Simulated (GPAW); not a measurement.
**Run report: Li3Cl3, property calculation**

System: Li3Cl3 ((LiCl)3 ring).
Method: LDA (PW92)/sz(dzp), scalar-relativistic datasets (GPAW 26.7.0).

The geometry comes from this level: GFN2-xTB.

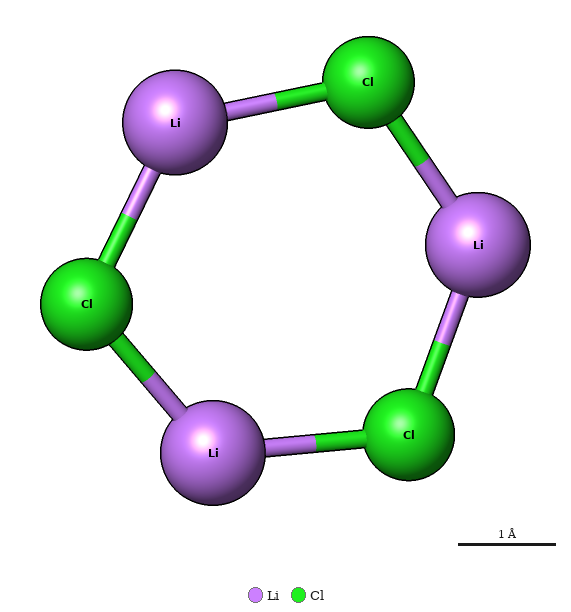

The input geometry (ball-and-stick view, seen at a tilt). Sticks mark near contacts. Bond lengths as drawn: Cl–Li 2.10 to 2.11 Å.

**Input file (sp.py)**
```python
import numpy as np
from ase import Atoms
from ase.units import Debye
from gpaw import GPAW

# Set up the molecule
atoms = Atoms(["Li", "Cl", "Li", "Cl", "Li", "Cl"],
    positions=[[  1.472710,   0.512900,  -1.303160],
               [ -0.381240,   1.477360,  -1.558440],
               [ -1.825980,   0.864210,  -0.155320],
               [ -1.570740,  -0.545220,   1.386730],
               [  0.359030,  -1.386440,   1.467090],
               [  1.946210,  -0.922810,   0.163100]])
atoms.center(vacuum=5.5)

# Calculator
calculator = GPAW(mode="lcao",
                  h=0.25,
                  maxiter=100,
                  xc="LDA",
                  symmetry="off",
                  basis="sz(dzp)",
                  txt="-")
atoms.calc = calculator

energy = atoms.get_potential_energy()
print(f"Energy: {energy:.5f} eV")
forces = atoms.get_forces()
print("Forces (eV/Ang)")
for symbol, f in zip(atoms.symbols, forces):
    print(f'{symbol:2} {f[0]:9.4f} {f[1]:9.4f} {f[2]:9.4f}')
dipole = atoms.get_dipole_moment() / Debye
print(f"Dipole: {np.linalg.norm(dipole):.3f} D")
homo, lumo = calculator.get_homo_lumo()
print(f"HOMO: {homo:.3f} eV")
print(f"LUMO: {lumo:.3f} eV")
print(f"Gap: {lumo - homo:.3f} eV")
```

Run on 1 thread of Arm Neoverse V2, 24 GiB of memory available, shared host.

Launched with:
```bash
python3 sp.py
```

**Output**
```
__  _  _
 | _ |_)|_||  |
 |__||  | ||/\| - 26.7.0

units:  Angstrom and eV
cores:  1
OpenMP: False

Versions:
  Python: 3.12.14
  ASE:    3.29.0
  Numpy:  2.5.5
  Scipy:  1.18.1
  Libxc:  7.0.0

        _gpaw.cpython-312-aarch64-linux-gnu.so

Input parameters:
  mode=LCAO(),
  basis={'default': 'sz(dzp)'},
  h=0.25,
  maxiter=100,
  symmetry=Symmetry(point_group=False, time_reversal=False),
  xc=XC(name='LDA')
          .-----------------------------------.
         /|                                   |
        / |                                   |
       /  |                                   |
      /   |                                   |
     /    |                                   |
    /     |                                   |
   /      |                                   |
  /       |                                   |
 *        |                                   |
 |        |                                   |
 |        |                                   |
 |        |        Cl  Li                     |
 |        |        Li      Cl                 |
 |        |            Cl  Li                 |
 |        |                                   |
 |        |                                   |
 |        .-----------------------------------.
 |       /                                   /
 |      /                                   /
 |     /                                   /
 |    /                                   /
 |   /                                   /
 |  /                                   /
 | /                                   /
 |/                                   /
 *-----------------------------------*

Atoms  # Å, Bohr magnetons
|   | symbol |        x |        y |        z |    initial magnetic moments |
|---|--------|----------|----------|----------|-----------------------------|
| 0 |     Li | 8.798690 | 7.399340 | 5.755280 | ( 0.0000,  0.0000,  0.0000) |
| 1 |     Cl | 6.944740 | 8.363800 | 5.500000 | ( 0.0000,  0.0000,  0.0000) |
| 2 |     Li | 5.500000 | 7.750650 | 6.903120 | ( 0.0000,  0.0000,  0.0000) |
| 3 |     Cl | 5.755240 | 6.341220 | 8.445170 | ( 0.0000,  0.0000,  0.0000) |
| 4 |     Li | 7.685010 | 5.500000 | 8.525530 | ( 0.0000,  0.0000,  0.0000) |
| 5 |     Cl | 9.272190 | 5.963630 | 7.221540 | ( 0.0000,  0.0000,  0.0000) |

Unit cell  # Å
| periodic |         x |         y |         z |   lengths |    angles |
|----------|-----------|-----------|-----------|-----------|-----------|
|       no | 14.772190 |  0.000000 |  0.000000 | 14.772190 | 90.000000 |
|       no |  0.000000 | 13.863800 |  0.000000 | 13.863800 | 90.000000 |
|       no |  0.000000 |  0.000000 | 14.025530 | 14.025530 | 90.000000 |

Number of symmetries: 1
Symmetry operations  # r_c * U_cc + t_c -> r_c
|   | kind |            matrix            |
|---|------|------------------------------|
| 0 |  E   |  1, 0, 0,  0, 1, 0,  0, 0, 1 |

BZ-sampling:
  Number of BZ points: 1
  Number of IBZ points: 1

  Monkhorst-Pack size: [1, 1, 1]
  Monkhorst-Pack shift: [0, 0, 0]

K-points  # in reciprocal-cell coordinates
|   |                                coordinates |     weight |
|---|--------------------------------------------|------------|
| 0 | (  0.00000000,   0.00000000,   0.00000000) | 1.00000000 |

basis functions: 15
Spin-components: 1 (collinear spins)
Bands:           15
Projectors:      24
Spin-degeneracy: 2
Datatype:        <class 'float'>

  Storage: CPU
  Wave functions: 1_800 bytes (1_800 per core)

Parallelization:
  kpt:    1
  domain: 1
  band:   1

Density:
  Valence electrons: 24.0
  Components: 1
  Grid points: [60 56 56]
  Charge: 0.0  # |e|

Potential:
  Grid points: [60 56 56]

species:
  Li:
    name:    Lithium
    Z:       3.0
    valence: 1
    core:    2
    charge:  0.0  # [|e|]
    file:    Li.LDA.gz
    compensation charges:
      type: gauss
      rc: 0.33  # [Å]
      lmax: 2
    cutoffs:
      filter: 1.91  # [Å]
      core: 2.55  # [Å]
    projectors
    | kind |    occ | energy [eV] | rcut [Å] |
    |------|--------|-------------|----------|
    |   2s |  1.000 |      -2.874 |    1.058 |
    |   2p |  0.000 |      -1.126 |    1.058 |
    |    s |        |      24.338 |    1.058 |

    LCAO basis set for Li:
      Name: sz(dzp)
      File: Li.dzp.basis.gz
      Number of radial functions: 1
      Number of spherical harmonics: 1
        l=0, rc=10.8906 Bohr: 2s-sz confined orbital
      Number of RI-basis functions 0

  Cl:
    name:    Chlorine
    Z:       17.0
    valence: 7
    core:    10
    charge:  0.0  # [|e|]
    file:    Cl.LDA.gz
    compensation charges:
      type: gauss
      rc: 0.25  # [Å]
      lmax: 2
    cutoffs:
      filter: 1.40  # [Å]
      core: 1.49  # [Å]
    projectors
    | kind |    occ | energy [eV] | rcut [Å] |
    |------|--------|-------------|----------|
    |   3s |  2.000 |     -20.688 |    0.794 |
    |   3p |  5.000 |      -8.701 |    0.794 |
    |    s |        |       6.523 |    0.794 |
    |    p |        |      18.511 |    0.794 |
    |    d |        |       0.000 |    0.794 |

    LCAO basis set for Cl:
      Name: sz(dzp)
      File: Cl.dzp.basis.gz
      Number of radial functions: 2
      Number of spherical harmonics: 4
        l=0, rc=5.1719 Bohr: 3s-sz confined orbital
        l=1, rc=6.2656 Bohr: 3p-sz confined orbital
      Number of RI-basis functions 0

Reference energy: -38156.215287  # eV

eigensolver:
  <gpaw.new.lcao.eigensolver.LCAOEigensolver object at 0xf6eae7999b50>
density mixing:
  MSR1-Mixer
  Pratt-step length: 0.05
  Maximum mixing coefficient: 0.75
  Old densities: 10
  SVD Regularization: 0.005
  Good broyden scale: 1.0
  Trust region scale: 1.0
  Backstep threshold: 4.0
  History deletion threshold: 6.0
  Fourier metric: weight=20.0, sigma=0.015

occupation numbers:
  # Zero width

FastPoissonSolver using
    Stencil: 6*3+1=19 point O(h^6) finite-difference Laplacian
    FFT axes: []
    FST axes: [np.int64(1), np.int64(2), np.int64(0)]

xc functional:
  name: None
interpolation: tri-quintic # 5. degree polynomial

          .-----------------------------------.
         /|                                   |
        / |                                   |
       /  |                                   |
      /   |                                   |
     /    |                                   |
    /     |                                   |
   /      |                                   |
  /       |                                   |
 *        |                                   |
 |        |                                   |
 |        |                                   |
 |        |        Cl  Li                     |
 |        |        Li      Cl                 |
 |        |            Cl  Li                 |
 |        |                                   |
 |        |                                   |
 |        .-----------------------------------.
 |       /                                   /
 |      /                                   /
 |     /                                   /
 |    /                                   /
 |   /                                   /
 |  /                                   /
 | /                                   /
 |/                                   /
 *-----------------------------------*

Atoms  # Å, Bohr magnetons
|   | symbol |        x |        y |        z |    initial magnetic moments |
|---|--------|----------|----------|----------|-----------------------------|
| 0 |     Li | 8.798690 | 7.399340 | 5.755280 | ( 0.0000,  0.0000,  0.0000) |
| 1 |     Cl | 6.944740 | 8.363800 | 5.500000 | ( 0.0000,  0.0000,  0.0000) |
| 2 |     Li | 5.500000 | 7.750650 | 6.903120 | ( 0.0000,  0.0000,  0.0000) |
| 3 |     Cl | 5.755240 | 6.341220 | 8.445170 | ( 0.0000,  0.0000,  0.0000) |
| 4 |     Li | 7.685010 | 5.500000 | 8.525530 | ( 0.0000,  0.0000,  0.0000) |
| 5 |     Cl | 9.272190 | 5.963630 | 7.221540 | ( 0.0000,  0.0000,  0.0000) |

Unit cell  # Å
| periodic |         x |         y |         z |   lengths |    angles |
|----------|-----------|-----------|-----------|-----------|-----------|
|       no | 14.772190 |  0.000000 |  0.000000 | 14.772190 | 90.000000 |
|       no |  0.000000 | 13.863800 |  0.000000 | 13.863800 | 90.000000 |
|       no |  0.000000 |  0.000000 | 14.025530 | 14.025530 | 90.000000 |

Number of symmetries: 1
Symmetry operations  # r_c * U_cc + t_c -> r_c
|   | kind |            matrix            |
|---|------|------------------------------|
| 0 |  E   |  1, 0, 0,  0, 1, 0,  0, 0, 1 |

BZ-sampling:
  Number of BZ points: 1
  Number of IBZ points: 1

  Monkhorst-Pack size: [1, 1, 1]
  Monkhorst-Pack shift: [0, 0, 0]

K-points  # in reciprocal-cell coordinates
|   |                                coordinates |     weight |
|---|--------------------------------------------|------------|
| 0 | (  0.00000000,   0.00000000,   0.00000000) | 1.00000000 |

basis functions: 15
Spin-components: 1 (collinear spins)
Bands:           15
Projectors:      24
Spin-degeneracy: 2
Datatype:        <class 'float'>

  Storage: CPU
  Wave functions: 1_800 bytes (1_800 per core)

Parallelization:
  kpt:    1
  domain: 1
  band:   1

Density:
  Valence electrons: 24.0
  Components: 1
  Grid points: [60 56 56]
  Charge: 0.0  # |e|

Potential:
  Grid points: [60 56 56]

species:
  Li:
    name:    Lithium
    Z:       3.0
    valence: 1
    core:    2
    charge:  0.0  # [|e|]
    file:    Li.LDA.gz
    compensation charges:
      type: gauss
      rc: 0.33  # [Å]
      lmax: 2
    cutoffs:
      filter: 1.91  # [Å]
      core: 2.55  # [Å]
    projectors
    | kind |    occ | energy [eV] | rcut [Å] |
    |------|--------|-------------|----------|
    |   2s |  1.000 |      -2.874 |    1.058 |
    |   2p |  0.000 |      -1.126 |    1.058 |
    |    s |        |      24.338 |    1.058 |

    LCAO basis set for Li:
      Name: sz(dzp)
      File: Li.dzp.basis.gz
      Number of radial functions: 1
      Number of spherical harmonics: 1
        l=0, rc=10.8906 Bohr: 2s-sz confined orbital
      Number of RI-basis functions 0

  Cl:
    name:    Chlorine
    Z:       17.0
    valence: 7
    core:    10
    charge:  0.0  # [|e|]
    file:    Cl.LDA.gz
    compensation charges:
      type: gauss
      rc: 0.25  # [Å]
      lmax: 2
    cutoffs:
      filter: 1.40  # [Å]
      core: 1.49  # [Å]
    projectors
    | kind |    occ | energy [eV] | rcut [Å] |
    |------|--------|-------------|----------|
    |   3s |  2.000 |     -20.688 |    0.794 |
    |   3p |  5.000 |      -8.701 |    0.794 |
    |    s |        |       6.523 |    0.794 |
    |    p |        |      18.511 |    0.794 |
    |    d |        |       0.000 |    0.794 |

    LCAO basis set for Cl:
      Name: sz(dzp)
      File: Cl.dzp.basis.gz
      Number of radial functions: 2
      Number of spherical harmonics: 4
        l=0, rc=5.1719 Bohr: 3s-sz confined orbital
        l=1, rc=6.2656 Bohr: 3p-sz confined orbital
      Number of RI-basis functions 0

Reference energy: -38156.215287  # eV

eigensolver:
  <gpaw.new.lcao.eigensolver.LCAOEigensolver object at 0xf6eae79d86e0>
density mixing:
  MSR1-Mixer
  Pratt-step length: 0.05
  Maximum mixing coefficient: 0.75
  Old densities: 10
  SVD Regularization: 0.005
  Good broyden scale: 1.0
  Trust region scale: 1.0
  Backstep threshold: 4.0
  History deletion threshold: 6.0
  Fourier metric: weight=20.0, sigma=0.015

occupation numbers:
  # Zero width

FastPoissonSolver using
    Stencil: 6*3+1=19 point O(h^6) finite-difference Laplacian
    FFT axes: []
    FST axes: [np.int64(1), np.int64(2), np.int64(0)]

xc functional:
  name: None
interpolation: tri-quintic # 5. degree polynomial

Initialization done in: 1.973 s

convergence criteria:
- Maximum [total energy] change in last 3 cyles: 0.0005 eV / valence electron
- Maximum integral of absolute [dens]ity change: 0.0001 electrons / valence electron
- Maximum integral of absolute [eigenst]ate change: 4e-08 eV^2 / valence electron
maximum number of iterations: 100

SCF iterations
|iter     |     time |      energy | eigst |  dens |
|---------|----------|-------------|-------|-------|
|iter:   1| 00:00:02 |  -16.765103 |      c|       |
|iter:   2| 00:00:03 |  -16.329126 |      c| -0.81 |
|iter:   3| 00:00:03 |  -13.374597 |      c| -0.84 |
|iter:   4| 00:00:03 |  -13.288408 |      c| -1.53 |
|iter:   5| 00:00:03 |  -13.285768 |      c| -2.17 |
|iter:   6| 00:00:03 |  -13.285515c|      c| -2.81 |
|iter:   7| 00:00:04 |  -13.285515c|      c| -4.43c|

Converged in 7 steps
SCF loop duration: 1.375 s (0.196 s/step)
Energy contributions relative to reference atoms: (reference = -38156.215287)

Energy contributions:
  Kinetic:         163.836576
  Coulomb:        -140.816285
  Zero:              1.117926
  External:          0.000000
  Xc:              -37.423731
  Entropy:           0.000000
  Spinorbit:         0.000000
  ----------------------------
  Free energy:     -13.285515
  Extrapolated:    -13.285515

dipole moment: (0.009537, -0.016351, 0.015144)  # |e|*Ang

Fermi level: -2.330
Eigenvalues  # (at kpt = [0.000, 0.000, 0.000])
| band index |      eig [eV] | occ [0-2] |
|------------|---------------|-----------|
|          0 |       -16.802 |     2.000 |
|        ... |               |           |
|          4 |        -6.165 |     2.000 |
|          5 |        -5.851 |     2.000 |
|          6 |        -5.553 |     2.000 |
|          7 |        -4.821 |     2.000 |
|          8 |        -4.758 |     2.000 |
|          9 |        -4.735 |     2.000 |
|         10 |        -4.684 |     2.000 |
|         11 |        -4.680 |     2.000 |
|         12 |         0.020 |     0.000 |
|         13 |         0.805 |     0.000 |
|         14 |         0.817 |     0.000 |

Gap: 4.699 eV
Transition (v -> c):
  (s=0, k=0, n=11, [0.00, 0.00, 0.00]) -> (s=0, k=0, n=12, [0.00, 0.00, 0.00])
No difference between direct/indirect transitions
vacuum-level: 0.000  # V
Energy: -13.28552 eV

Forces  # eV/Ang
|        x |        y |        z |
|----------|----------|----------|
|  0.32592 |  0.10017 | -0.27356 |  # Li   0
| -0.11116 |  0.50466 | -0.58036 |  # Cl   1
| -0.40082 |  0.18486 | -0.03116 |  # Li   2
| -0.56024 | -0.21471 |  0.46542 |  # Cl   3
|  0.07332 | -0.29769 |  0.31468 |  # Li   4
|  0.72282 | -0.29639 |  0.00165 |  # Cl   5

Force computation time: 0.046  # s
Forces (eV/Ang)
Li    0.3259    0.1002   -0.2736
Cl   -0.1112    0.5047   -0.5804
Li   -0.4008    0.1849   -0.0312
Cl   -0.5602   -0.2147    0.4654
Li    0.0733   -0.2977    0.3147
Cl    0.7228   -0.2964    0.0016
Dipole: 0.116 D
HOMO: -4.680 eV
LUMO: 0.020 eV
Gap: 4.699 eV
```

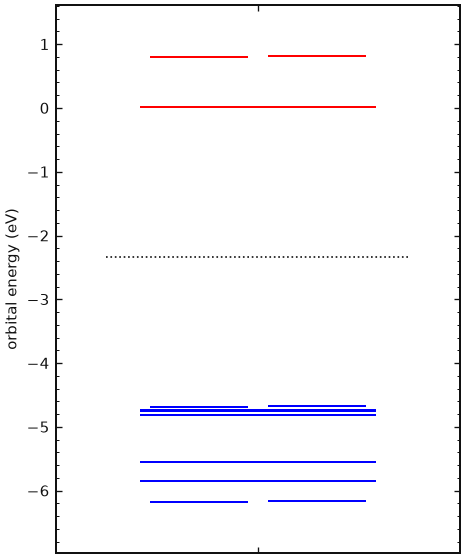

Orbital energies near the frontier; the dotted line parts filled from empty levels, and levels within 0.02 eV of each other stand side by side. Highest filled −4.68 eV, lowest empty 0.02 eV, 4.70 eV apart.

**Results in brief**

| quantity | value |
| --- | --- |
| outcome | converged |
| energy relative to the program's reference atoms | −13.2855 eV |
| basis functions | 15 |
| largest force | 0.781 eV/Å |
| HOMO | −4.68 eV |
| LUMO | 0.02 eV |
| dipole moment | 0.12 D |
| wall time | 4 s |
| peak memory | 0.46 GiB |

**Remarks**

On so coarse a grid the energy depends on the position of the molecule, which gives spurious forces.
